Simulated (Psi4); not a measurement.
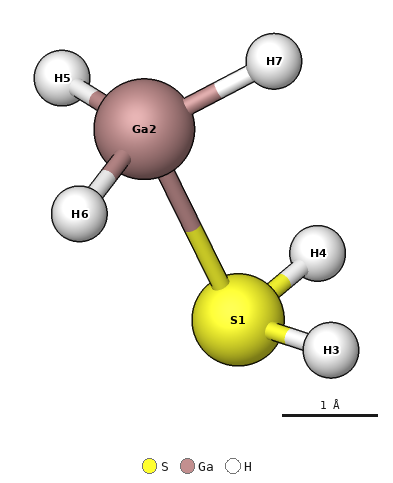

*The structure as given in the input (ball-and-stick view, seen at a tilt; atoms are numbered from 1 in the order of the input). Sticks mark near contacts.*

Bond lengths as drawn: Ga–H 1.57 to 1.58 Å, Ga–S 2.60 Å and H–S 1.34 Å.

GaH$_{5}$S: energy and gradient calculation

System: GaH$_{5}$S.
Method: B3LYP/def2-SVP, RKS (Psi4 1.11).

The geometry comes from this level: PBE0-D4/def2-TZVP.

### The program's output
```
Psi4 1.11 release

gradient() will perform analytic gradient computation.

   => Loading Basis Set <=

    Name: DEF2-SVP
    Role: ORBITAL
    Keyword: BASIS

         ---------------------------------------------------------
                                   SCF
                              RKS Reference
                        1 Threads,   1525 MiB Core
         ---------------------------------------------------------

  ==> Geometry <==

    Molecular point group: c1
    Full point group: C1

    Geometry (in Angstrom), charge = 0, multiplicity = 1:

       Center              X                  Y                   Z               Mass
    ------------   -----------------  -----------------  -----------------  -----------------
         S           -0.679284560024    -1.625350450909     0.129875682157    31.972071174400
         GA           0.296815439976     0.775649549091    -0.063724317843    68.925573500000
         H            0.033615439976    -2.021950450909     1.197175682157     1.007825032230
         H            0.157315439976    -2.227350450909    -0.731724317843     1.007825032230
         H           -0.286084560024     1.039949549091    -1.502224317843     1.007825032230
         H           -0.472284560024     1.334049549091     1.191375682157     1.007825032230
         H            1.817615439976     0.390649549091     0.083375682157     1.007825032230

  Running in c1 symmetry.

  Rotational constants: A =      1.54878  B =      0.10312  C =      0.10290 [cm^-1]
  Rotational constants: A =  46431.29421  B =   3091.56772  C =   3084.81899 [MHz]
  Nuclear repulsion =  165.267785444049139

  Charge       = 0
  Multiplicity = 1
  Electrons    = 52
  Nalpha       = 26
  Nbeta        = 26

  ==> Algorithm <==

  SCF Algorithm Type is DF.
  DIIS enabled.
  MOM disabled.
  Fractional occupation disabled.
  Guess Type is SAP.
  Energy threshold   = 1.00e-08
  Density threshold  = 1.00e-08
  Integral threshold = 1.00e-12

  ==> Primary Basis <==

  Basis Set: DEF2-SVP
    Blend: DEF2-SVP
    Number of shells: 35
    Number of basis functions: 75
    Number of Cartesian functions: 79
    Spherical Harmonics?: true
    Max angular momentum: 2

  ==> DFT Potential <==

   => LibXC <=

    Version 7.1.2

   => Composite Functional: B3LYP <=

    B3LYP Hyb-GGA Exchange-Correlation Functional

    Deriv               =              1
    GGA                 =           TRUE
    Meta                =          FALSE

    Exchange Hybrid     =           TRUE
    MP2 Hybrid          =          FALSE

   => Exchange Functionals <=

    0.0800   Slater exchange
    0.7200         Becke 88

   => Exact (HF) Exchange <=

    0.2000               HF

   => Correlation Functionals <=

    0.1900   Vosko, Wilk & Nusair (VWN5_RPA)
    0.8100   Lee, Yang & Parr

   => LibXC Density Thresholds  <==

    XC_HYB_GGA_XC_B3LYP:  1.00E-15

   => Molecular Quadrature <=

    Radial Scheme          =       TREUTLER
    Pruning Scheme         =           NONE
    Nuclear Scheme         =       TREUTLER

    Blocking Scheme        =         OCTREE
    BS radius alpha        =              1
    Pruning alpha          =              1
    Radial Points          =             75
    Spherical Points       =            302
    Total Points           =         152248
    Total Blocks           =           1204
    Max Points             =            256
    Max Functions          =             74
    Weights Tolerance      =       1.00E-15

   => Loading Basis Set <=

    Name: (DEF2-SVP AUX)
    Role: JKFIT
    Keyword: DF_BASIS_SCF

  ==> Integral Setup <==

  DFHelper Memory: AOs need 0.023 GiB; user supplied 0.861 GiB.
  SCF_SUBTYPE=INCORE selected. In-core MEM_DF algorithm will be used.
  Using in-core AOs.

  ==> MemDFJK: Density-Fitted J/K Matrices <==

    J tasked:                   Yes
    K tasked:                   Yes
    wK tasked:                   No
    Memory [MiB]:               881
    Algorithm:                 Core
    Schwarz Cutoff:           1E-12
    Mask sparsity (%):       1.1733
    Fitting Condition:        1E-10

   => Auxiliary Basis Set <=

  Basis Set: (DEF2-SVP AUX)
    Blend: DEF2-UNIVERSAL-JKFIT
    Number of shells: 128
    Number of basis functions: 484
    Number of Cartesian functions: 626
    Spherical Harmonics?: true
    Max angular momentum: 5

  Cached 100.0% of DFT collocation blocks in 0.257 [GiB].

  Minimum eigenvalue in the overlap matrix is 1.8182190213E-02.
  Reciprocal condition number of the overlap matrix is 4.2547003374E-03.
    Using symmetric orthogonalization.

  ==> Pre-Iterations <==

  ==> SAP guess <==

   => Molecular Quadrature <=

    Radial Scheme          =       TREUTLER
    Pruning Scheme         =           NONE
    Nuclear Scheme         =       TREUTLER

    Blocking Scheme        =         OCTREE
    BS radius alpha        =              1
    Pruning alpha          =              1
    Radial Points          =             75
    Spherical Points       =            302
    Total Points           =         152248
    Total Blocks           =           1204
    Max Points             =            256
    Max Functions          =             74
    Weights Tolerance      =       1.00E-15

   -------------------------------------------------------
    Irrep   Nso     Nmo     Nalpha   Nbeta   Ndocc  Nsocc
   -------------------------------------------------------
     A         75      75      26      26      26       0
   -------------------------------------------------------
    Total      75      75      26      26      26       0
   -------------------------------------------------------

  ==> Iterations <==

                           Total Energy        Delta E     RMS |[F,P]|

   @DF-RKS iter   1: -2325.45493544913097   -2.32545e+03   7.63311e-03 DIIS/ADIIS
   @DF-RKS iter   2: -2325.62006646826921   -1.65131e-01   5.06687e-03 DIIS/ADIIS
   @DF-RKS iter   3: -2325.72284100130582   -1.02775e-01   1.35174e-03 DIIS/ADIIS
   @DF-RKS iter   4: -2325.72545448307619   -2.61348e-03   3.57564e-04 DIIS/ADIIS
   @DF-RKS iter   5: -2325.72560498015628   -1.50497e-04   7.59463e-05 DIIS
   @DF-RKS iter   6: -2325.72561738757804   -1.24074e-05   1.47712e-05 DIIS
   @DF-RKS iter   7: -2325.72561819509519   -8.07517e-07   2.59208e-06 DIIS
   @DF-RKS iter   8: -2325.72561821971703   -2.46218e-08   3.70523e-07 DIIS
   @DF-RKS iter   9: -2325.72561822031230   -5.95264e-10   9.33165e-08 DIIS
   @DF-RKS iter  10: -2325.72561822034504   -3.27418e-11   1.93089e-08 DIIS
   @DF-RKS iter  11: -2325.72561822034731   -2.27374e-12   2.44665e-09 DIIS
  Energy and wave function converged.

  ==> Post-Iterations <==

   Electrons on quadrature grid:
      Ntotal   =   52.0000100503 ; deviation = 1.005e-05

    Orbital Energies [Eh]
    ---------------------

    Doubly Occupied:

       1A   -372.493690     2A    -88.909698     3A    -45.878926
       4A    -40.645183     5A    -40.641814     6A    -40.641804
       7A     -8.003951     8A     -5.972307     9A     -5.969321
      10A     -5.964000    11A     -5.466625    12A     -3.757278
      13A     -3.747767    14A     -3.747756    15A     -0.813547
      16A     -0.804036    17A     -0.804028    18A     -0.799746
      19A     -0.799708    20A     -0.793968    21A     -0.493375
      22A     -0.453624    23A     -0.407373    24A     -0.316081
      25A     -0.280971    26A     -0.279490

    Virtual:

      27A     -0.012362    28A     -0.008129    29A      0.013405
      30A      0.080942    31A      0.085575    32A      0.089992
      33A      0.159611    34A      0.262605    35A      0.264066
      36A      0.282271    37A      0.285678    38A      0.313632
      39A      0.368533    40A      0.383749    41A      0.456876
      42A      0.490039    43A      0.493620    44A      0.512029
      45A      0.558981    46A      0.624611    47A      0.654294
      48A      0.715951    49A      0.737864    50A      0.760086
      51A      0.831088    52A      0.854765    53A      0.889178
      54A      0.993517    55A      1.005352    56A      1.414585
      57A      1.439903    58A      1.463400    59A      1.579418
      60A      1.609396    61A      1.619370    62A      1.630148
      63A      1.665290    64A      1.711767    65A      1.713573
      66A      1.774146    67A      1.889355    68A      1.891858
      69A      2.093185    70A      2.094617    71A      2.126118
      72A      2.213560    73A      2.366957    74A      2.492051
      75A      2.494524

    Final Occupation by Irrep:
              A
    DOCC [    26 ]
    NA   [    26 ]
    NB   [    26 ]

  @DF-RKS Final Energy: -2325.72561822034731

   => Energetics <=

    Nuclear Repulsion Energy =            165.2677854440491387
    One-Electron Energy =               -3565.9778093361032916
    Two-Electron Energy =                1157.5652272647969312
    DFT Exchange-Correlation Energy =     -82.5808215930897234
    Empirical Dispersion Energy =           0.0000000000000000
    VV10 Nonlocal Energy =                  0.0000000000000000
    Total Energy =                      -2325.7256182203468597

Computation Completed

Properties will be evaluated at   0.000000,   0.000000,   0.000000 [a0]

Properties computed using the SCF density matrix

 Multipole Moments:

 ------------------------------------------------------------------------------------
     Multipole            Electronic (a.u.)      Nuclear  (a.u.)        Total (a.u.)
 ------------------------------------------------------------------------------------

 L = 1.  Multiply by 2.5417464519 to convert [e a0] to [Debye]
 Dipole X            :          0.7787261           -0.7881993           -0.0094732
 Dipole Y            :          5.1132946           -6.5103398           -1.3970452
 Dipole Z            :         -0.4948581            0.6435188            0.1486607
 Magnitude           :                                                    1.4049644

 ------------------------------------------------------------------------------------

	total time  =          3 seconds =       0.05 minutes

         ------------------------------------------------------------
                                   SCF GRAD
         ------------------------------------------------------------

  ==> Geometry <==

    Molecular point group: c1
    Full point group: C1

    Geometry (in Angstrom), charge = 0, multiplicity = 1:

       Center              X                  Y                   Z               Mass
    ------------   -----------------  -----------------  -----------------  -----------------
         S           -0.679284560024    -1.625350450909     0.129875682157    31.972071174400
         GA           0.296815439976     0.775649549091    -0.063724317843    68.925573500000
         H            0.033615439976    -2.021950450909     1.197175682157     1.007825032230
         H            0.157315439976    -2.227350450909    -0.731724317843     1.007825032230
         H           -0.286084560024     1.039949549091    -1.502224317843     1.007825032230
         H           -0.472284560024     1.334049549091     1.191375682157     1.007825032230
         H            1.817615439976     0.390649549091     0.083375682157     1.007825032230

  Nuclear repulsion =  165.267785444049139

  ==> Basis Set <==

  Basis Set: DEF2-SVP
    Blend: DEF2-SVP
    Number of shells: 35
    Number of basis functions: 75
    Number of Cartesian functions: 79
    Spherical Harmonics?: true
    Max angular momentum: 2

  ==> DFJKGrad: Density-Fitted SCF Gradients <==

    Gradient:                    1
    J tasked:                  Yes
    K tasked:                  Yes
    wK tasked:                  No
    Integrals threads:           1
    Memory [MiB]:             1144
    Schwarz Cutoff:          1E-12
    Fitting Condition:       1E-10

   => Auxiliary Basis Set <=

  Basis Set: (DEF2-SVP AUX)
    Blend: DEF2-UNIVERSAL-JKFIT
    Number of shells: 128
    Number of basis functions: 484
    Number of Cartesian functions: 626
    Spherical Harmonics?: true
    Max angular momentum: 5

  ==> DFT Potential <==

   => LibXC <=

    Version 7.1.2

   => Composite Functional: B3LYP <=

    B3LYP Hyb-GGA Exchange-Correlation Functional

    Deriv               =              1
    GGA                 =           TRUE
    Meta                =          FALSE

    Exchange Hybrid     =           TRUE
    MP2 Hybrid          =          FALSE

   => Exchange Functionals <=

    0.0800   Slater exchange
    0.7200         Becke 88

   => Exact (HF) Exchange <=

    0.2000               HF

   => Correlation Functionals <=

    0.1900   Vosko, Wilk & Nusair (VWN5_RPA)
    0.8100   Lee, Yang & Parr

   => LibXC Density Thresholds  <==

    XC_HYB_GGA_XC_B3LYP:  1.00E-15

   => Molecular Quadrature <=

    Radial Scheme          =       TREUTLER
    Pruning Scheme         =           NONE
    Nuclear Scheme         =       TREUTLER

    Blocking Scheme        =         OCTREE
    BS radius alpha        =              1
    Pruning alpha          =              1
    Radial Points          =             75
    Spherical Points       =            302
    Total Points           =         152248
    Total Blocks           =           1204
    Max Points             =            256
    Max Functions          =             74
    Weights Tolerance      =       1.00E-15

  -Total Gradient:
     Atom            X                  Y                   Z
    ------   -----------------  -----------------  -----------------
       1        0.007173010541     0.000712806459     0.000384908850
       2       -0.000727142100    -0.003491126954     0.000345018076
       3       -0.002479848104     0.001775195169    -0.004493115146
       4       -0.003011047675     0.002638422886     0.003662944278
       5        0.000176934420    -0.000692710468     0.001152479053
       6        0.000326488567    -0.000919672156    -0.000957262333
       7       -0.001453959687    -0.000014358501    -0.000095713583

	total time  =          0 seconds =       0.00 minutes

    Psi4 run time: 0:00:03.24
```

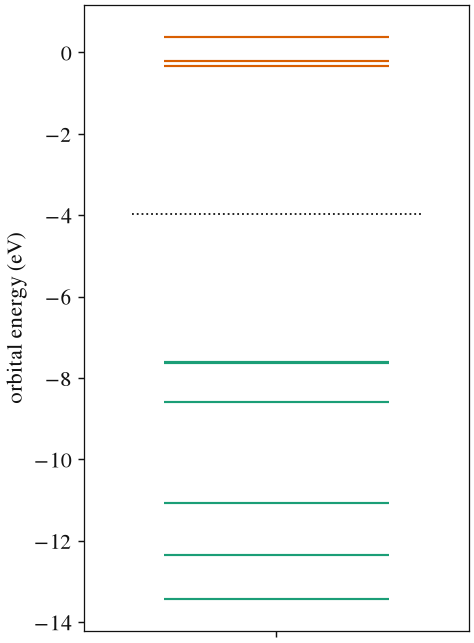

*Orbital energies near the frontier; the dotted line parts filled from empty levels, and levels within 0.02 eV of each other stand side by side.*

Highest filled −7.61 eV, lowest empty −0.34 eV, 7.27 eV apart.

The run was set up as follows.

### The input (input.dat)
```
memory 1600 mb

molecule {
  S     -0.794500    -1.301600     0.079900
  Ga     0.181600     1.099400    -0.113700
  H     -0.081600    -1.698200     1.147200
  H      0.042100    -1.903600    -0.781700
  H     -0.401300     1.363700    -1.552200
  H     -0.587500     1.657800     1.141400
  H      1.702400     0.714400     0.033400
  symmetry c1
}

set {
  basis     def2-SVP
  reference rks
  scf_type  df
  guess     sap
}

E, wfn = gradient('b3lyp', return_wfn=True)
```

Launched with:
```bash
psi4 -i input.dat -o output.dat -n 1
```

### Key numbers

| quantity | value |
| --- | --- |
| outcome | converged |
| total energy | −2325.725618 hartree |
| basis functions | 75 |
| largest force | 0.371 eV/Å |
| HOMO | −7.61 eV |
| LUMO | −0.34 eV |
| dipole moment | 3.57 D |
| hardware | 1 thread of AMD EPYC (Zen 5), 16 GiB of memory available, shared host |
| wall time | 3.9 s |
| peak memory | 0.5 GiB |
